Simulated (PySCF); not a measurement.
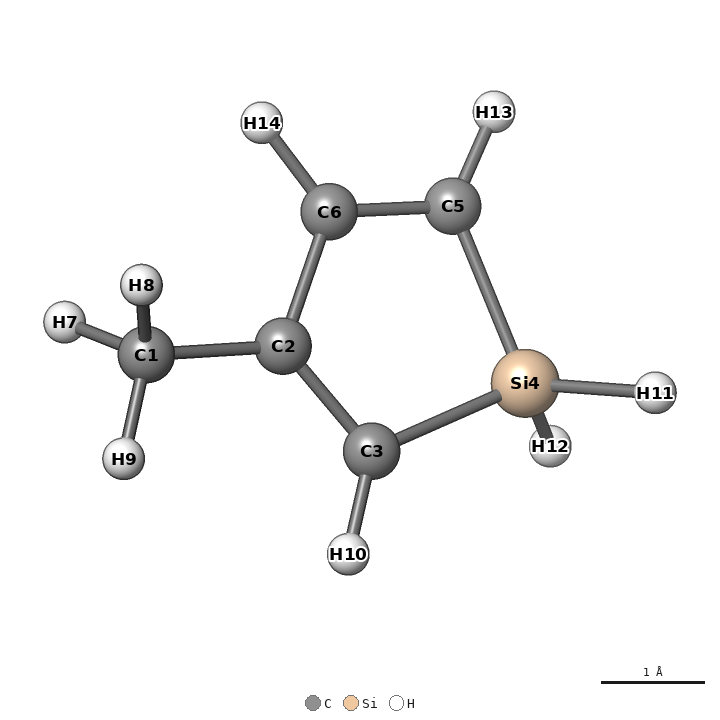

Atoms carry their numbers in the input. The computed structure is the end point of a PBE0-D3(BJ)/def2-SVP optimisation. No frequency run is at hand to confirm it as a minimum.

What is the geometry at C6?

C6 has 3 neighbours (C2 at 1.49, C5 at 1.35, H14 at 1.10 Å); the arrangement is trigonal planar.

How are the neighbours of atom 5 arranged?

C5 has 3 neighbours (Si4 at 1.87, C6 at 1.35, H13 at 1.09 Å); the arrangement is trigonal planar.

What is the geometry at C2?

C2 has 3 neighbours (C1 at 1.49, C3 at 1.35, C6 at 1.49 Å); the arrangement is trigonal planar.

What is the geometry at C3?

C3 has 3 neighbours (C2 at 1.35, Si4 at 1.87, H10 at 1.09 Å); the arrangement is trigonal planar.

What is the dihedral angle C1–C2–C6–C5?

180° in size, that is anti.

Timing: the PBE0-D3(BJ)/def2-SVP geometry optimisation behind this (14 atoms in its input) needed 29 s on one thread of Arm Neoverse V2, with a peak memory of 0.5 GiB. The host was shared, so the time is rough.
